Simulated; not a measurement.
A series of calculations on BH₃ClF

### Relaxation

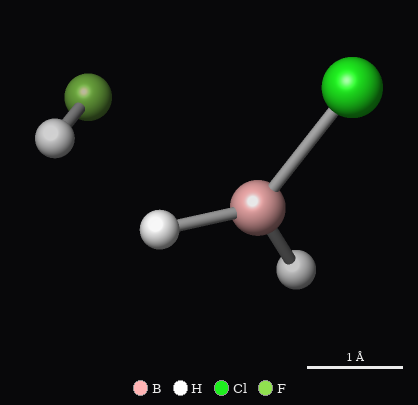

BH$_{3}$ClF, before the relaxation. A ball-and-stick model, seen at a tilt.

The run was meant to prepare an end point of a later path (reaction) calculation, from a guessed geometry; whether the relaxed structure still is that end point isn't judged here.

Level of theory: RKS B3LYP-D4/def2-TZVP.

The input:
```yaml
crystal:
  periodic: [false, false, false]
  atoms:
    - { symbol: B, position_ang: [0.0405, -0.241508, -0.050327] }
    - { symbol: H, position_ang: [0.113751, -0.390629, 1.129363] }
    - { symbol: Cl, position_ang: [1.494043, -0.464054, -0.981053] }
    - { symbol: H, position_ang: [-0.98304, -0.041569, -0.607293] }
    - { symbol: F, position_ang: [0.211769, 2.070504, 0.942796] }
    - { symbol: H, position_ang: [0.243778, 1.410556, 1.591914] }
basis:
  gaussian: { orbitals: def2-TZVP }
hamiltonian:
  xc: b3lyp
  dispersion: d4
relax:
  f_tol: 0.03
  max_steps: 50
```

Command:
```bash
dft run input.yaml --threads 4 --pin off --max-ram 5120MiB --backend cpu --events-out ev --progress --plain --runs-dir out
```

Q: Predict the outcome.

A: The largest move after the best rigid fit is that of H6, 1.05 Å. By element the largest moves are H 1.05 Å, F 0.49 Å, Cl 0.46 Å, B 0.19 Å. Some distances before and after: B1–Cl3 1.740 → 1.764 Å, B1–H2 1.191 → 1.183 Å. The energy falls by 1.79 kcal/mol in 26 accepted moves (37 points after the start). The largest force component goes from 0.2 to 0.026 eV/Å. The line search rejected the trial steps at points 2, 6, 8, 13, 16, 18, 24, 29 and more of the run, counted from 0. The forces were under the threshold at step 17 (counted from 0), but the run went on from there.

Final geometry:

```xyz
6

B    -0.0757   -0.3703    0.0175
H    -0.1565   -0.9764    1.0299
Cl    1.5338   -0.1313   -0.6645
H    -1.0013   -0.0039   -0.6212
F    -0.0155    1.8029    1.2815
H     0.8360    2.0223    0.9821
```

After the run, drawn alike:

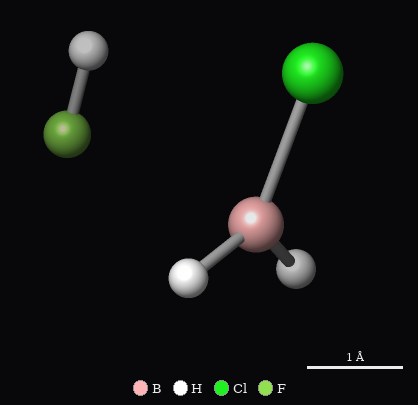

### Relaxation

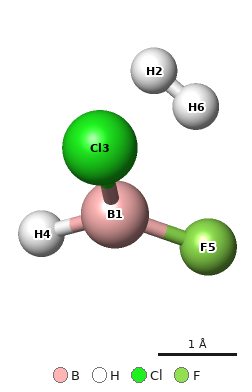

BH3ClF, before the relaxation. A ball-and-stick model, seen from a free direction.

The run was meant to prepare an end point of a later path (reaction) calculation, from a guessed geometry; whether the relaxed structure still is that end point isn't judged here.

These are results of an electronic-structure code, RKS B3LYP-D4/def2-TZVP, not measurements.

The input:
```yaml
crystal:
  periodic: [false, false, false]
  atoms:
    - { symbol: B, position_ang: [0.109337, 0.500177, -0.398422] }
    - { symbol: H, position_ang: [0.096506, -0.133669, 1.913429] }
    - { symbol: Cl, position_ang: [1.599777, -0.271533, -0.905166] }
    - { symbol: H, position_ang: [-0.929194, -0.052613, -0.541024] }
    - { symbol: F, position_ang: [0.157503, 1.727654, 0.082262] }
    - { symbol: H, position_ang: [0.086871, 0.573283, 1.87432] }
basis:
  gaussian: { orbitals: def2-TZVP }
hamiltonian:
  xc: b3lyp
  dispersion: d4
relax:
  f_tol: 0.03
  max_steps: 50
output:
  orbitals: {}
```

Launched with:
```bash
dft run input.yaml --threads 4 --pin off --max-ram 5120MiB --backend cpu --events-out ev --progress --plain --runs-dir out
```

**Predict the outcome.**

After 7 accepted moves (8 points after the start) the energy has fallen by 4.12 kcal/mol. Largest force component: 1.5 eV/Å at the start, 0.007 eV/Å at the end. The line search rejected the trial step at point 3 of the run, counted from 0. The largest move after the best rigid fit is that of H6, 0.58 Å. By element the largest moves are H 0.58 Å, F 0.41 Å, B 0.28 Å, Cl 0.16 Å. Among the contacts that change: H2–H6 0.708 → 0.744 Å. The run took 8.3 s on 4 threads of Arm Neoverse V1 (shared host), peak memory 0.18 GiB.

Step by step:

```tsv
step	E − E(0), kcal/mol	largest force component, eV/Å	note
0	0.00	1.5012	
1	-3.20	0.2366	
2	-3.82	0.3287	
3	0.31	2.0906	rejected
4	-4.05	0.0730	
5	-4.09	0.0569	
6	-4.10	0.1454	
7	-4.11	0.1186	
8	-4.12	0.0070
```

The structure at the end:

```xyz
6

B     0.1172    0.5672   -0.6731
H     0.1493   -0.2617    2.3795
Cl    1.6082   -0.2623   -1.0663
H    -0.9235    0.0038   -0.7381
F     0.1686    1.8308   -0.3114
H     0.0009    0.4654    2.4349
```

The end point in the same view:

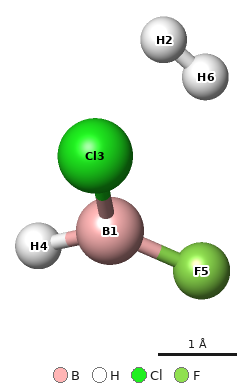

### Path

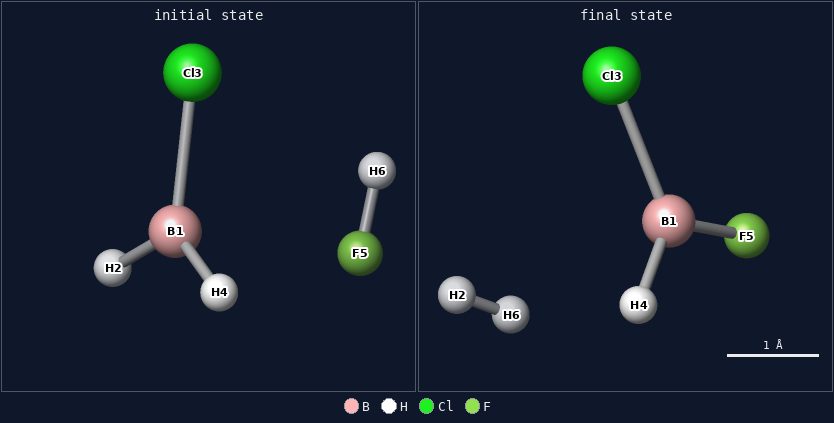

The two relaxed end points of a path for BH$_{3}$ClF, made up at the start of BH2Cl and HF. Style: ball-and-stick. Shown at a tilt.

Theory: RKS B3LYP-D4/def2-TZVP.

Settings: 7 movable images; climbing image; force threshold 0.05 eV/Å; iteration limit 60.

Start:
```xyz
6

B    -0.0524   -0.3568   -0.0292
H    -0.1958   -1.0036    0.9506
Cl    1.5966   -0.0894   -0.5967
H    -0.9365    0.0348   -0.7103
F    -0.0797    1.7632    1.3231
H     0.7885    1.9950    1.0879
```

End:
```xyz
6

B     0.0544    0.6303   -0.6537
H     0.2851   -0.3943    2.3302
Cl    1.5440   -0.1222   -1.1831
H    -0.9714    0.0385   -0.6988
F     0.0896    1.8687   -0.2116
H     0.1190    0.3223    2.4423
```

Predict the minimum-energy path and its barrier.

Answer. The highest point, image 4, lies 0.80 eV above the start and 2.10 eV above the end; the end is at −1.30 eV relative to the start. Breaking: B1–H2 (1.18 → 1.31 at the top → 3.16 Å), F5–H6 (0.93 → 1.15 at the top → 3.07 Å). Forming: B1–F5 (2.51 → 1.64 at the top → 1.32 Å), H2–H6 (3.16 → 1.06 at the top → 0.74 Å). The band converged in 34 iterations. The largest component of the band force went from 81 to 0.021 eV/Å. The climbing image converged on the top of the path. Its vibrational analysis gives one imaginary mode (1248i cm⁻¹), as a transition state must have.

Energies of the converged images:

| image | path (Å) | E (eV) |
| --- | --- | --- |
| 0 | 0.00 | 0.000 |
| 1 | 0.67 | 0.020 |
| 2 | 1.33 | 0.037 |
| 3 | 2.00 | 0.164 |
| 4 | 2.66 | 0.795 |
| 5 | 3.22 | -0.426 |
| 6 | 3.78 | -1.113 |
| 7 | 4.33 | -1.278 |
| 8 | 4.89 | -1.301 |

The geometry at the top of the path:

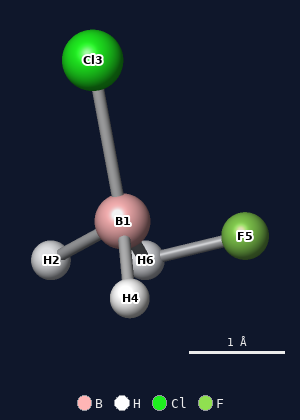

Limits of the set-up: the start holds two separate molecules, 2.5 Å apart at their closest, whose relative position is a soft coordinate.

The run took 2.9 min on 4 threads of Arm Neoverse V1, on a shared host, peak memory 0.2 GiB.
